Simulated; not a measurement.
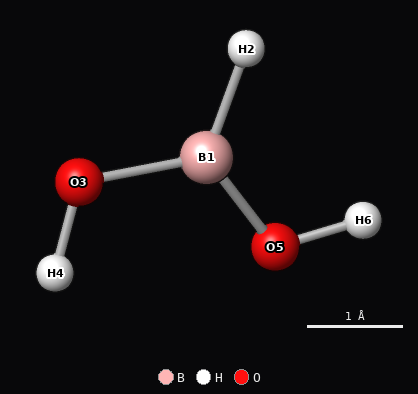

Figure 1. The input geometry (ball-and-stick view, seen at a tilt; atoms are numbered from 1 in the order of the input).

# Molecular dynamics of BH3O2 (part 1 of 4)

BH3O2, computed with RKS PBE/def2-SVP.

It belongs to a series of runs on one base structure; here: dynamics from the last frame of an earlier run. Figures and captions count atoms from 1; the log counts them from 0 in places.

**The input**
```yaml
crystal:
  periodic: [false, false, false]
  atoms:
    - { symbol: B, position_ang: [-0.097335, -0.011161, -0.092872] }
    - { symbol: H, position_ang: [-0.550633, 0.721421, 0.815928] }
    - { symbol: O, position_ang: [1.298419, -0.213664, -0.065914] }
    - { symbol: H, position_ang: [1.627033, -0.707966, -0.871857] }
    - { symbol: O, position_ang: [-0.862614, -0.652442, -1.018007] }
    - { symbol: H, position_ang: [-1.81311, -0.41913, -0.957936] }
basis:
  gaussian: { orbitals: def2-SVP }
hamiltonian:
  xc: pbe
md:
  timestep: 1.0
  n_steps: 150
  ensemble: nvt_langevin
  temperature: 500.0
  initial_velocities: maxwell_boltzmann
  seed: 326615
  friction: 0.05
```

Launch command:
```bash
dft run input.yaml --threads 1 --pin off --max-ram 2048MiB --backend cpu --events-out ev --progress --plain --runs-dir out
```

**The program's output**
```
Engine: dft, x86_64-unknown-linux-gnu
Functional definition: PBE
  parameter kappa = 0.804
  parameter beta = 0.06672455060314922
  exchange = pbe_x(kappa = kappa, mu = beta*pi^2/3)
  correlation = pbe_c(beta = beta)
614 factors; their error is unknown
mean field evaluation 1: about -4805.5061 eV, gradient 6.4e1 eV
mean field evaluation 2: about -4785.8309 eV, gradient 1.2e2 eV
mean field evaluation 4: about -4812.5482 eV, gradient 7.2e0 eV
mean field evaluation 8: about -4812.6268 eV, gradient 8.1e-2 eV
mean field -4812.62685086 eV, -176.8607746533 hartree, gradient 4.6e-5 eV, S^2 0.000000; 0 other end points of the search recorded, 0 dependent functions left out
the calculation of the forces begins
reference -4812.62687796 eV, -176.8607756495 hartree; 12, 12 occupied and 45, 45 virtual orbitals, 614 factors
md step     0: t =     0.00 fs  T =   416.7 K  F+E_penalty+E_count = -4812.62685086 eV  E_kin = 0.323150 eV  (24 SCF iters)
these checks for a lower state are left out or cut short: starts, cluster_reference, orbital_swaps, neighbouring_geometries, increment
614 factors; their error is unknown
mean field evaluation 16: about -4812.5849 eV, gradient 1.2e-2 eV
mean field -4812.56827020 eV, -176.8586218540 hartree, gradient 1.8e-5 eV, S^2 0.000000; 0 other end points of the search recorded, 0 dependent functions left out
the calculation of the forces begins
reference -4812.56829757 eV, -176.8586228598 hartree; 12, 12 occupied and 45, 45 virtual orbitals, 614 factors
md step     1: t =     1.00 fs  T =   420.7 K  F+E_penalty+E_count = -4812.56827020 eV  E_kin = 0.326264 eV  (26 SCF iters)
[... from here on the SCF iterations and repeated set-up lines of each step are left out, up to the last step ...]
md step     2: t =     2.00 fs  T =   449.3 K  F+E_penalty+E_count = -4812.52964690 eV  E_kin = 0.348475 eV  (27 SCF iters)
md step     3: t =     3.00 fs  T =   399.5 K  F+E_penalty+E_count = -4812.54455190 eV  E_kin = 0.309855 eV  (27 SCF iters)
md step     4: t =     4.00 fs  T =   352.6 K  F+E_penalty+E_count = -4812.57043891 eV  E_kin = 0.273444 eV  (27 SCF iters)
md step     5: t =     5.00 fs  T =   277.0 K  F+E_penalty+E_count = -4812.55550843 eV  E_kin = 0.214864 eV  (27 SCF iters)
md step     6: t =     6.00 fs  T =   255.3 K  F+E_penalty+E_count = -4812.53233262 eV  E_kin = 0.197968 eV  (26 SCF iters)
md step     7: t =     7.00 fs  T =   249.3 K  F+E_penalty+E_count = -4812.55512802 eV  E_kin = 0.193356 eV  (26 SCF iters)
md step     8: t =     8.00 fs  T =   302.9 K  F+E_penalty+E_count = -4812.59913226 eV  E_kin = 0.234882 eV  (26 SCF iters)
md step     9: t =     9.00 fs  T =   253.9 K  F+E_penalty+E_count = -4812.59268276 eV  E_kin = 0.196879 eV  (26 SCF iters)
md step    10: t =    10.00 fs  T =   149.8 K  F+E_penalty+E_count = -4812.56017496 eV  E_kin = 0.116161 eV  (26 SCF iters)
md step    11: t =    11.00 fs  T =   160.9 K  F+E_penalty+E_count = -4812.54863863 eV  E_kin = 0.124787 eV  (26 SCF iters)
md step    12: t =    12.00 fs  T =    90.8 K  F+E_penalty+E_count = -4812.56010852 eV  E_kin = 0.070425 eV  (26 SCF iters)
md step    13: t =    13.00 fs  T =   127.1 K  F+E_penalty+E_count = -4812.58548087 eV  E_kin = 0.098538 eV  (26 SCF iters)
md step    14: t =    14.00 fs  T =   133.1 K  F+E_penalty+E_count = -4812.59249825 eV  E_kin = 0.103258 eV  (26 SCF iters)
md step    15: t =    15.00 fs  T =   159.0 K  F+E_penalty+E_count = -4812.57183608 eV  E_kin = 0.123308 eV  (27 SCF iters)
md step    16: t =    16.00 fs  T =   221.2 K  F+E_penalty+E_count = -4812.54939731 eV  E_kin = 0.171576 eV  (26 SCF iters)
md step    17: t =    17.00 fs  T =   251.6 K  F+E_penalty+E_count = -4812.58052371 eV  E_kin = 0.195108 eV  (26 SCF iters)
md step    18: t =    18.00 fs  T =   288.6 K  F+E_penalty+E_count = -4812.63169071 eV  E_kin = 0.223859 eV  (24 SCF iters)
md step    19: t =    19.00 fs  T =   329.3 K  F+E_penalty+E_count = -4812.62392578 eV  E_kin = 0.255376 eV  (26 SCF iters)
md step    20: t =    20.00 fs  T =   366.0 K  F+E_penalty+E_count = -4812.56613707 eV  E_kin = 0.283823 eV  (26 SCF iters)
md step    21: t =    21.00 fs  T =   281.8 K  F+E_penalty+E_count = -4812.51425265 eV  E_kin = 0.218553 eV  (26 SCF iters)
md step    22: t =    22.00 fs  T =   253.8 K  F+E_penalty+E_count = -4812.50680425 eV  E_kin = 0.196816 eV  (26 SCF iters)
md step    23: t =    23.00 fs  T =   252.3 K  F+E_penalty+E_count = -4812.53893428 eV  E_kin = 0.195689 eV  (26 SCF iters)
md step    24: t =    24.00 fs  T =   317.8 K  F+E_penalty+E_count = -4812.57258897 eV  E_kin = 0.246443 eV  (27 SCF iters)
md step    25: t =    25.00 fs  T =   271.4 K  F+E_penalty+E_count = -4812.53898992 eV  E_kin = 0.210500 eV  (26 SCF iters)
md step    26: t =    26.00 fs  T =   193.3 K  F+E_penalty+E_count = -4812.49197494 eV  E_kin = 0.149909 eV  (27 SCF iters)
md step    27: t =    27.00 fs  T =   196.6 K  F+E_penalty+E_count = -4812.50055908 eV  E_kin = 0.152513 eV  (26 SCF iters)
md step    28: t =    28.00 fs  T =   306.7 K  F+E_penalty+E_count = -4812.52402541 eV  E_kin = 0.237894 eV  (26 SCF iters)
md step    29: t =    29.00 fs  T =   425.0 K  F+E_penalty+E_count = -4812.52647370 eV  E_kin = 0.329646 eV  (26 SCF iters)
md step    30: t =    30.00 fs  T =   318.7 K  F+E_penalty+E_count = -4812.49095448 eV  E_kin = 0.247148 eV  (27 SCF iters)
md step    31: t =    31.00 fs  T =   297.6 K  F+E_penalty+E_count = -4812.46115650 eV  E_kin = 0.230769 eV  (27 SCF iters)
md step    32: t =    32.00 fs  T =   285.4 K  F+E_penalty+E_count = -4812.47975133 eV  E_kin = 0.221330 eV  (27 SCF iters)
md step    33: t =    33.00 fs  T =   293.8 K  F+E_penalty+E_count = -4812.52679245 eV  E_kin = 0.227887 eV  (26 SCF iters)
md step    34: t =    34.00 fs  T =   310.6 K  F+E_penalty+E_count = -4812.53138455 eV  E_kin = 0.240895 eV  (27 SCF iters)
md step    35: t =    35.00 fs  T =   268.7 K  F+E_penalty+E_count = -4812.47337669 eV  E_kin = 0.208382 eV  (28 SCF iters)
md step    36: t =    36.00 fs  T =   313.8 K  F+E_penalty+E_count = -4812.49927289 eV  E_kin = 0.243332 eV  (27 SCF iters)
md step    37: t =    37.00 fs  T =   420.1 K  F+E_penalty+E_count = -4812.59110994 eV  E_kin = 0.325829 eV  (24 SCF iters)
md step    38: t =    38.00 fs  T =   464.0 K  F+E_penalty+E_count = -4812.61421538 eV  E_kin = 0.359862 eV  (26 SCF iters)
md step    39: t =    39.00 fs  T =   532.3 K  F+E_penalty+E_count = -4812.57103803 eV  E_kin = 0.412804 eV  (27 SCF iters)
md step    40: t =    40.00 fs  T =   492.2 K  F+E_penalty+E_count = -4812.51843326 eV  E_kin = 0.381759 eV  (27 SCF iters)
md step    41: t =    41.00 fs  T =   551.0 K  F+E_penalty+E_count = -4812.52153404 eV  E_kin = 0.427321 eV  (26 SCF iters)
md step    42: t =    42.00 fs  T =   810.1 K  F+E_penalty+E_count = -4812.55342015 eV  E_kin = 0.628295 eV  (27 SCF iters)
md step    43: t =    43.00 fs  T =   692.2 K  F+E_penalty+E_count = -4812.51074639 eV  E_kin = 0.536846 eV  (26 SCF iters)
md step    44: t =    44.00 fs  T =   649.4 K  F+E_penalty+E_count = -4812.43572244 eV  E_kin = 0.503638 eV  (26 SCF iters)
md step    45: t =    45.00 fs  T =   742.5 K  F+E_penalty+E_count = -4812.42335368 eV  E_kin = 0.575820 eV  (27 SCF iters)
md step    46: t =    46.00 fs  T =   731.4 K  F+E_penalty+E_count = -4812.45833613 eV  E_kin = 0.567275 eV  (25 SCF iters)
md step    47: t =    47.00 fs  T =   737.1 K  F+E_penalty+E_count = -4812.46239220 eV  E_kin = 0.571679 eV  (26 SCF iters)
md step    48: t =    48.00 fs  T =   726.7 K  F+E_penalty+E_count = -4812.43849481 eV  E_kin = 0.563635 eV  (25 SCF iters)
md step    49: t =    49.00 fs  T =   715.7 K  F+E_penalty+E_count = -4812.46201858 eV  E_kin = 0.555060 eV  (26 SCF iters)
md step    50: t =    50.00 fs  T =   835.5 K  F+E_penalty+E_count = -4812.51932699 eV  E_kin = 0.647972 eV  (27 SCF iters)
md step    51: t =    51.00 fs  T =   651.8 K  F+E_penalty+E_count = -4812.52324800 eV  E_kin = 0.505472 eV  (27 SCF iters)
md step    52: t =    52.00 fs  T =   661.2 K  F+E_penalty+E_count = -4812.50833564 eV  E_kin = 0.512764 eV  (27 SCF iters)
md step    53: t =    53.00 fs  T =   619.8 K  F+E_penalty+E_count = -4812.55391593 eV  E_kin = 0.480720 eV  (26 SCF iters)
md step    54: t =    54.00 fs  T =   669.8 K  F+E_penalty+E_count = -4812.57530217 eV  E_kin = 0.519485 eV  (26 SCF iters)
md step    55: t =    55.00 fs  T =   644.7 K  F+E_penalty+E_count = -4812.53611038 eV  E_kin = 0.499999 eV  (26 SCF iters)
md step    56: t =    56.00 fs  T =   611.0 K  F+E_penalty+E_count = -4812.47370137 eV  E_kin = 0.473870 eV  (24 SCF iters)
md step    57: t =    57.00 fs  T =   457.4 K  F+E_penalty+E_count = -4812.42536400 eV  E_kin = 0.354708 eV  (26 SCF iters)
md step    58: t =    58.00 fs  T =   475.1 K  F+E_penalty+E_count = -4812.40658516 eV  E_kin = 0.368493 eV  (27 SCF iters)
md step    59: t =    59.00 fs  T =   439.7 K  F+E_penalty+E_count = -4812.40145497 eV  E_kin = 0.341032 eV  (26 SCF iters)
md step    60: t =    60.00 fs  T =   502.9 K  F+E_penalty+E_count = -4812.35084334 eV  E_kin = 0.390054 eV  (25 SCF iters)
md step    61: t =    61.00 fs  T =   464.3 K  F+E_penalty+E_count = -4812.25703063 eV  E_kin = 0.360122 eV  (26 SCF iters)
md step    62: t =    62.00 fs  T =   461.7 K  F+E_penalty+E_count = -4812.23477678 eV  E_kin = 0.358113 eV  (27 SCF iters)
md step    63: t =    63.00 fs  T =   509.2 K  F+E_penalty+E_count = -4812.29919383 eV  E_kin = 0.394950 eV  (26 SCF iters)
md step    64: t =    64.00 fs  T =   642.0 K  F+E_penalty+E_count = -4812.32003092 eV  E_kin = 0.497888 eV  (27 SCF iters)
md step    65: t =    65.00 fs  T =   528.9 K  F+E_penalty+E_count = -4812.31550369 eV  E_kin = 0.410156 eV  (26 SCF iters)
md step    66: t =    66.00 fs  T =   533.9 K  F+E_penalty+E_count = -4812.32131703 eV  E_kin = 0.414099 eV  (27 SCF iters)
md step    67: t =    67.00 fs  T =   477.7 K  F+E_penalty+E_count = -4812.33602000 eV  E_kin = 0.370473 eV  (26 SCF iters)
md step    68: t =    68.00 fs  T =   585.6 K  F+E_penalty+E_count = -4812.39881284 eV  E_kin = 0.454161 eV  (26 SCF iters)
md step    69: t =    69.00 fs  T =   507.8 K  F+E_penalty+E_count = -4812.42046094 eV  E_kin = 0.393795 eV  (26 SCF iters)
md step    70: t =    70.00 fs  T =   422.3 K  F+E_penalty+E_count = -4812.34863946 eV  E_kin = 0.327517 eV  (26 SCF iters)
md step    71: t =    71.00 fs  T =   357.8 K  F+E_penalty+E_count = -4812.27650695 eV  E_kin = 0.277484 eV  (26 SCF iters)
md step    72: t =    72.00 fs  T =   338.2 K  F+E_penalty+E_count = -4812.28900967 eV  E_kin = 0.262282 eV  (26 SCF iters)
md step    73: t =    73.00 fs  T =   414.3 K  F+E_penalty+E_count = -4812.30899341 eV  E_kin = 0.321335 eV  (26 SCF iters)
md step    74: t =    74.00 fs  T =   434.4 K  F+E_penalty+E_count = -4812.25753123 eV  E_kin = 0.336907 eV  (27 SCF iters)
md step    75: t =    75.00 fs  T =   362.6 K  F+E_penalty+E_count = -4812.22703213 eV  E_kin = 0.281229 eV  (24 SCF iters)
md step    76: t =    76.00 fs  T =   358.7 K  F+E_penalty+E_count = -4812.26647740 eV  E_kin = 0.278162 eV  (26 SCF iters)
md step    77: t =    77.00 fs  T =   405.4 K  F+E_penalty+E_count = -4812.31317258 eV  E_kin = 0.314403 eV  (26 SCF iters)
md step    78: t =    78.00 fs  T =   428.6 K  F+E_penalty+E_count = -4812.33367150 eV  E_kin = 0.332396 eV  (27 SCF iters)
md step    79: t =    79.00 fs  T =   461.2 K  F+E_penalty+E_count = -4812.32129426 eV  E_kin = 0.357682 eV  (27 SCF iters)
md step    80: t =    80.00 fs  T =   512.0 K  F+E_penalty+E_count = -4812.34653514 eV  E_kin = 0.397091 eV  (26 SCF iters)
md step    81: t =    81.00 fs  T =   587.4 K  F+E_penalty+E_count = -4812.42085396 eV  E_kin = 0.455528 eV  (26 SCF iters)
md step    82: t =    82.00 fs  T =   470.4 K  F+E_penalty+E_count = -4812.42519280 eV  E_kin = 0.364847 eV  (27 SCF iters)
md step    83: t =    83.00 fs  T =   395.6 K  F+E_penalty+E_count = -4812.39562096 eV  E_kin = 0.306799 eV  (27 SCF iters)
md step    84: t =    84.00 fs  T =   459.5 K  F+E_penalty+E_count = -4812.39179015 eV  E_kin = 0.356343 eV  (27 SCF iters)
md step    85: t =    85.00 fs  T =   512.0 K  F+E_penalty+E_count = -4812.40000987 eV  E_kin = 0.397113 eV  (27 SCF iters)
md step    86: t =    86.00 fs  T =   630.2 K  F+E_penalty+E_count = -4812.40727291 eV  E_kin = 0.488791 eV  (26 SCF iters)
md step    87: t =    87.00 fs  T =   540.4 K  F+E_penalty+E_count = -4812.38030335 eV  E_kin = 0.419107 eV  (26 SCF iters)
md step    88: t =    88.00 fs  T =   600.8 K  F+E_penalty+E_count = -4812.35198122 eV  E_kin = 0.465990 eV  (26 SCF iters)
md step    89: t =    89.00 fs  T =   654.7 K  F+E_penalty+E_count = -4812.36529462 eV  E_kin = 0.507797 eV  (28 SCF iters)
md step    90: t =    90.00 fs  T =   593.6 K  F+E_penalty+E_count = -4812.38111614 eV  E_kin = 0.460368 eV  (27 SCF iters)
md step    91: t =    91.00 fs  T =   493.2 K  F+E_penalty+E_count = -4812.36288688 eV  E_kin = 0.382532 eV  (28 SCF iters)
md step    92: t =    92.00 fs  T =   402.5 K  F+E_penalty+E_count = -4812.33557528 eV  E_kin = 0.312185 eV  (28 SCF iters)
md step    93: t =    93.00 fs  T =   527.4 K  F+E_penalty+E_count = -4812.34332649 eV  E_kin = 0.409062 eV  (24 SCF iters)
md step    94: t =    94.00 fs  T =   637.5 K  F+E_penalty+E_count = -4812.38959704 eV  E_kin = 0.494418 eV  (28 SCF iters)
md step    95: t =    95.00 fs  T =   642.5 K  F+E_penalty+E_count = -4812.42440081 eV  E_kin = 0.498309 eV  (26 SCF iters)
md step    96: t =    96.00 fs  T =   658.7 K  F+E_penalty+E_count = -4812.45691886 eV  E_kin = 0.510844 eV  (26 SCF iters)
md step    97: t =    97.00 fs  T =   645.3 K  F+E_penalty+E_count = -4812.48815854 eV  E_kin = 0.500436 eV  (26 SCF iters)
md step    98: t =    98.00 fs  T =   538.1 K  F+E_penalty+E_count = -4812.51489802 eV  E_kin = 0.417357 eV  (27 SCF iters)
md step    99: t =    99.00 fs  T =   636.3 K  F+E_penalty+E_count = -4812.52988335 eV  E_kin = 0.493463 eV  (27 SCF iters)
md step   100: t =   100.00 fs  T =   528.8 K  F+E_penalty+E_count = -4812.51850022 eV  E_kin = 0.410104 eV  (26 SCF iters)
md step   101: t =   101.00 fs  T =   601.0 K  F+E_penalty+E_count = -4812.48244999 eV  E_kin = 0.466114 eV  (26 SCF iters)
md step   102: t =   102.00 fs  T =   426.7 K  F+E_penalty+E_count = -4812.43109435 eV  E_kin = 0.330950 eV  (27 SCF iters)
md step   103: t =   103.00 fs  T =   387.4 K  F+E_penalty+E_count = -4812.42157295 eV  E_kin = 0.300457 eV  (26 SCF iters)
md step   104: t =   104.00 fs  T =   456.0 K  F+E_penalty+E_count = -4812.43980990 eV  E_kin = 0.353664 eV  (26 SCF iters)
md step   105: t =   105.00 fs  T =   418.4 K  F+E_penalty+E_count = -4812.45343053 eV  E_kin = 0.324518 eV  (26 SCF iters)
md step   106: t =   106.00 fs  T =   421.2 K  F+E_penalty+E_count = -4812.47560603 eV  E_kin = 0.326697 eV  (26 SCF iters)
md step   107: t =   107.00 fs  T =   535.5 K  F+E_penalty+E_count = -4812.52538605 eV  E_kin = 0.415288 eV  (26 SCF iters)
md step   108: t =   108.00 fs  T =   544.7 K  F+E_penalty+E_count = -4812.53672587 eV  E_kin = 0.422421 eV  (27 SCF iters)
md step   109: t =   109.00 fs  T =   641.4 K  F+E_penalty+E_count = -4812.49052191 eV  E_kin = 0.497442 eV  (27 SCF iters)
md step   110: t =   110.00 fs  T =   628.3 K  F+E_penalty+E_count = -4812.48301366 eV  E_kin = 0.487253 eV  (27 SCF iters)
md step   111: t =   111.00 fs  T =   672.6 K  F+E_penalty+E_count = -4812.55453549 eV  E_kin = 0.521640 eV  (26 SCF iters)
md step   112: t =   112.00 fs  T =   715.6 K  F+E_penalty+E_count = -4812.58217533 eV  E_kin = 0.555021 eV  (24 SCF iters)
md step   113: t =   113.00 fs  T =   510.9 K  F+E_penalty+E_count = -4812.45649492 eV  E_kin = 0.396237 eV  (26 SCF iters)
md step   114: t =   114.00 fs  T =   411.3 K  F+E_penalty+E_count = -4812.36999219 eV  E_kin = 0.319020 eV  (26 SCF iters)
md step   115: t =   115.00 fs  T =   507.1 K  F+E_penalty+E_count = -4812.43723734 eV  E_kin = 0.393251 eV  (26 SCF iters)
md step   116: t =   116.00 fs  T =   603.2 K  F+E_penalty+E_count = -4812.45515875 eV  E_kin = 0.467840 eV  (26 SCF iters)
md step   117: t =   117.00 fs  T =   442.4 K  F+E_penalty+E_count = -4812.35091200 eV  E_kin = 0.343090 eV  (26 SCF iters)
md step   118: t =   118.00 fs  T =   335.0 K  F+E_penalty+E_count = -4812.26234462 eV  E_kin = 0.259832 eV  (27 SCF iters)
md step   119: t =   119.00 fs  T =   326.3 K  F+E_penalty+E_count = -4812.28822068 eV  E_kin = 0.253062 eV  (28 SCF iters)
md step   120: t =   120.00 fs  T =   492.6 K  F+E_penalty+E_count = -4812.38191164 eV  E_kin = 0.382059 eV  (27 SCF iters)
md step   121: t =   121.00 fs  T =   591.0 K  F+E_penalty+E_count = -4812.38200167 eV  E_kin = 0.458334 eV  (27 SCF iters)
md step   122: t =   122.00 fs  T =   453.1 K  F+E_penalty+E_count = -4812.29472842 eV  E_kin = 0.351371 eV  (27 SCF iters)
md step   123: t =   123.00 fs  T =   766.7 K  F+E_penalty+E_count = -4812.38009965 eV  E_kin = 0.594584 eV  (26 SCF iters)
md step   124: t =   124.00 fs  T =   976.1 K  F+E_penalty+E_count = -4812.52427889 eV  E_kin = 0.757049 eV  (26 SCF iters)
md step   125: t =   125.00 fs  T =   723.7 K  F+E_penalty+E_count = -4812.44981342 eV  E_kin = 0.561298 eV  (26 SCF iters)
md step   126: t =   126.00 fs  T =   617.1 K  F+E_penalty+E_count = -4812.32988678 eV  E_kin = 0.478575 eV  (26 SCF iters)
md step   127: t =   127.00 fs  T =   572.9 K  F+E_penalty+E_count = -4812.32697190 eV  E_kin = 0.444320 eV  (26 SCF iters)
md step   128: t =   128.00 fs  T =   730.7 K  F+E_penalty+E_count = -4812.44368416 eV  E_kin = 0.566702 eV  (26 SCF iters)
md step   129: t =   129.00 fs  T =   692.7 K  F+E_penalty+E_count = -4812.45651034 eV  E_kin = 0.537226 eV  (28 SCF iters)
md step   130: t =   130.00 fs  T =   445.9 K  F+E_penalty+E_count = -4812.29171101 eV  E_kin = 0.345830 eV  (25 SCF iters)
md step   131: t =   131.00 fs  T =   329.4 K  F+E_penalty+E_count = -4812.27909820 eV  E_kin = 0.255437 eV  (24 SCF iters)
md step   132: t =   132.00 fs  T =   413.2 K  F+E_penalty+E_count = -4812.44240365 eV  E_kin = 0.320459 eV  (25 SCF iters)
md step   133: t =   133.00 fs  T =   300.3 K  F+E_penalty+E_count = -4812.44568619 eV  E_kin = 0.232936 eV  (26 SCF iters)
md step   134: t =   134.00 fs  T =   269.4 K  F+E_penalty+E_count = -4812.36638238 eV  E_kin = 0.208965 eV  (27 SCF iters)
md step   135: t =   135.00 fs  T =   313.7 K  F+E_penalty+E_count = -4812.36524423 eV  E_kin = 0.243297 eV  (26 SCF iters)
md step   136: t =   136.00 fs  T =   478.8 K  F+E_penalty+E_count = -4812.48329795 eV  E_kin = 0.371302 eV  (27 SCF iters)
md step   137: t =   137.00 fs  T =   602.0 K  F+E_penalty+E_count = -4812.60584325 eV  E_kin = 0.466865 eV  (27 SCF iters)
md step   138: t =   138.00 fs  T =   467.9 K  F+E_penalty+E_count = -4812.60062265 eV  E_kin = 0.362898 eV  (26 SCF iters)
md step   139: t =   139.00 fs  T =   409.4 K  F+E_penalty+E_count = -4812.56738661 eV  E_kin = 0.317522 eV  (27 SCF iters)
md step   140: t =   140.00 fs  T =   600.2 K  F+E_penalty+E_count = -4812.60274190 eV  E_kin = 0.465524 eV  (27 SCF iters)
md step   141: t =   141.00 fs  T =   514.3 K  F+E_penalty+E_count = -4812.60686712 eV  E_kin = 0.398849 eV  (26 SCF iters)
md step   142: t =   142.00 fs  T =   416.2 K  F+E_penalty+E_count = -4812.56578314 eV  E_kin = 0.322804 eV  (27 SCF iters)
md step   143: t =   143.00 fs  T =   357.5 K  F+E_penalty+E_count = -4812.52427731 eV  E_kin = 0.277231 eV  (27 SCF iters)
md step   144: t =   144.00 fs  T =   300.3 K  F+E_penalty+E_count = -4812.50624646 eV  E_kin = 0.232867 eV  (25 SCF iters)
md step   145: t =   145.00 fs  T =   293.0 K  F+E_penalty+E_count = -4812.51612003 eV  E_kin = 0.227244 eV  (26 SCF iters)
md step   146: t =   146.00 fs  T =   310.4 K  F+E_penalty+E_count = -4812.53333881 eV  E_kin = 0.240709 eV  (26 SCF iters)
md step   147: t =   147.00 fs  T =   285.7 K  F+E_penalty+E_count = -4812.52946912 eV  E_kin = 0.221581 eV  (27 SCF iters)
md step   148: t =   148.00 fs  T =   290.6 K  F+E_penalty+E_count = -4812.50705834 eV  E_kin = 0.225378 eV  (26 SCF iters)
md step   149: t =   149.00 fs  T =   353.7 K  F+E_penalty+E_count = -4812.49817954 eV  E_kin = 0.274342 eV  (26 SCF iters)
these checks for a lower state are left out or cut short: starts, cluster_reference, orbital_swaps, neighbouring_geometries, increment
614 factors; their error is unknown
mean field -4812.51655144 eV, -176.8567212245 hartree, gradient 1.6e-5 eV, S^2 0.000000; 0 other end points of the search recorded, 0 dependent functions left out
the calculation of the forces begins
reference -4812.51657829 eV, -176.8567222113 hartree; 12, 12 occupied and 45, 45 virtual orbitals, 614 factors
614 factors; their error is unknown
mean field evaluation 1184: about -4812.5327 eV, gradient 5.6e-2 eV
mean field -4812.51655144 eV, -176.8567212245 hartree, gradient 1.6e-5 eV, S^2 0.000000; 1 other end points of the search recorded, 0 dependent functions left out
the calculation of the forces begins
reference -4812.51657829 eV, -176.8567222113 hartree; 12, 12 occupied and 45, 45 virtual orbitals, 614 factors
md step   150: t =   150.00 fs  T =   410.6 K  F+E_penalty+E_count = -4812.51655144 eV  E_kin = 0.318427 eV  (23 SCF iters)
```

Cost: the PBE/def2-SVP dynamics run behind this (6 atoms in its input) needed 68 s of wall time on one thread of AMD EPYC 9R45 (Zen 5), with a peak memory of 0.11 GiB. The host was shared, so the time is rough. The program was a development build.
